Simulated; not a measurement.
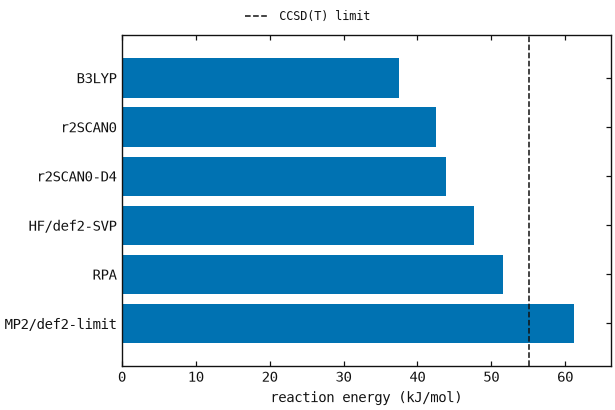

Electronic reaction energy of C₂H₇FInN (C[N](C)[InH][F]) + CH₃F (CF) → CH₃F₂In (F[CH2][InH][F]) + C₂H₇N (CNC) (SMILES in brackets) at several levels (functionals in def2-TZVPP unless a basis is named), isolated molecules at PBE0-D4 triple-zeta geometries, minima by their frequencies, no zero-point or thermal terms. The line is frozen-core CCSD(T) at the basis limit (MP2 extrapolated from triple and quadruple zeta, plus CCSD(T) less MP2 in a smaller set). RPA holds a correlation term that converges slowly with the basis, so part of the distance to the limit is basis error. No dispersion term is added to B3LYP and r2SCAN0. The distance of HF/def2-SVP to the limit includes basis error. Core potentials past Kr.

### What range do the values span, the line included?

From 37.6 kJ/mol (B3LYP) to 61.2 kJ/mol (MP2/def2-limit).

### What do zero-point energy and temperature add?

Zero-point change 1.4 kJ/mol; at 298.15 K and 1 bar the CCSD(T) limit plus thermal terms gives an enthalpy of reaction of 55.3 and a free energy of 50.1 kJ/mol (harmonic PBE0-D4 modes, ideal gas).

Note: outer-core shells are correlated without core-valence functions, which makes the correlated values less sure; spin-orbit coupling is left out, and with In it can shift these values; one conformer of each flexible molecule.
